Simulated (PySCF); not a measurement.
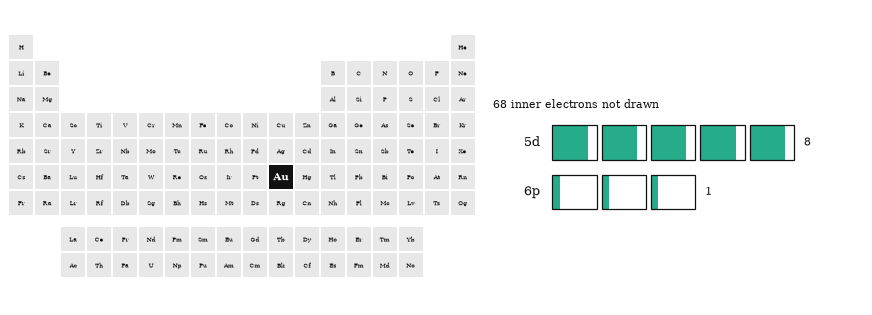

Fig. 1: Left, the place of gold in the periodic table; right, the outer shells of the nominal configuration: a box for each of the 2l + 1 orbitals, shaded by the share of the shell that is filled, with the electron count at the right.

Au²⁺: atomic calculation

System: Au²⁺, configuration 1s2 2s2 2p6 3s2 3p6 3d10 4s2 4p6 4d10 4f14 5s2 5p6 5d8 6p1, multiplicity 4.
Method: unrestricted TPSSh, aug-cc-pVTZ-PP with ECP60, scalar-relativistic core potential (PySCF).

### Input
```python
from pyscf import gto, scf, dft, mp, cc
mol = gto.M(atom="Au 0 0 0", charge=2, spin=3, symmetry="D2h",
            basis="aug-cc-pVTZ-PP",
            ecp="aug-cc-pVTZ-PP")
mf = dft.UKS(mol, xc="TPSSH")
mf.irrep_nelec = {'Ag': (3, 1), 'B1g': (1, 1), 'B2g': (1, 1), 'B3g': (1, 1), 'B1u': (1, 1), 'B2u': (2, 1), 'B3u': (1, 1)}
mf.kernel()
```

The script is an equivalent of what the driver set up; the driver started from orbitals of its own, so the log can be shorter than this script's would be, and it computed the properties (radii, ⟨L²⟩, response) afterwards. It held the occupations shell by shell, which the script's counts by irreducible representation don't always enforce.

Hardware: 1 CPU thread, shared host.

### Log (extracts)
```
damping factor = 0
level_shift factor = 0
DIIS = <class 'pyscf.scf.diis.CDIIS'>
diis_start_cycle = 1
diis_space = 10
diis_damp = 0
SCF conv_tol = 1e-09
SCF conv_tol_grad = None
number electrons alpha = 10  beta = 7
XC functionals = TPSSH
    V. N. Staroverov, G. E. Scuseria, J. Tao, and J. P. Perdew.,  J. Chem. Phys. 119, 12129 (2003)
cycle= 1 E= -134.10306727846  delta_E= -0.00851  |g|= 0.0154  |ddm|= 0.291
cycle= 2 E= -134.10315467477  delta_E= -8.74e-05  |g|= 0.00745  |ddm|= 0.0729
cycle= 3 E= -134.103168473277  delta_E= -1.38e-05  |g|= 0.0018  |ddm|= 0.00483
cycle= 4 E= -134.103169309307  delta_E= -8.36e-07  |g|= 0.000186  |ddm|= 0.00368
cycle= 5 E= -134.103169320036  delta_E= -1.07e-08  |g|= 1.25e-05  |ddm|= 0.000543
cycle= 6 E= -134.103169320116  delta_E= -8.05e-11  |g|= 1.48e-06  |ddm|= 5.03e-05
converged SCF energy = -134.103169320116  <S^2> = 3.7509989  2S+1 = 4.0004994
```

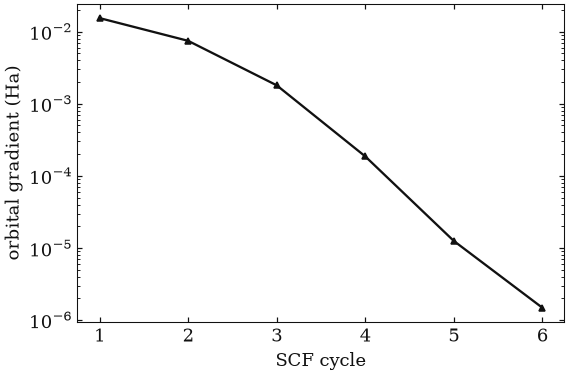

Fig. 2: Convergence: orbital gradient against the SCF cycle. The residual falls at every step. It goes from 0.015 to 1.5×10⁻⁶ in 6 steps.

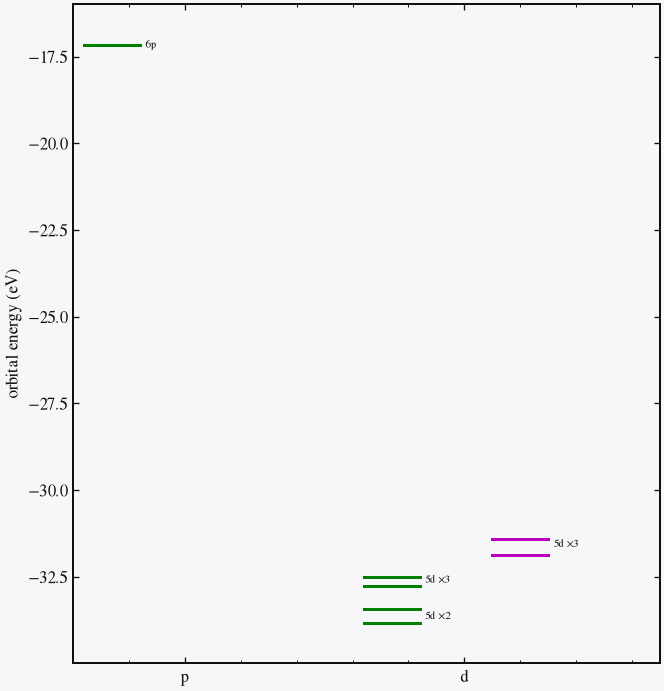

Fig. 3: Orbital energies of the mean field, from the top down to −33.8 eV, by angular momentum, α spin at the left of each column and β at the right; ×n counts the orbitals under one label. Empty levels that the record names by l alone aren't drawn. The highest filled orbital is 6p α at −17.2 eV, the lowest empty one d β at −28.9 eV.

### Summary

- outcome: converged
- total energy (valence electrons, under a core potential): −134.103169 hartree
- ⟨S²⟩: 3.751
- ⟨L²⟩: 14.02
- SCF iterations: 6
- CPU time: 3.5 s (integrals apart)

### Remarks

The driver held the occupations shell by shell, and empty s levels lie below the filled 6p. This is not the ground configuration of the species. ⟨L²⟩ departs from that of the intended term, so the determinant mixes terms.
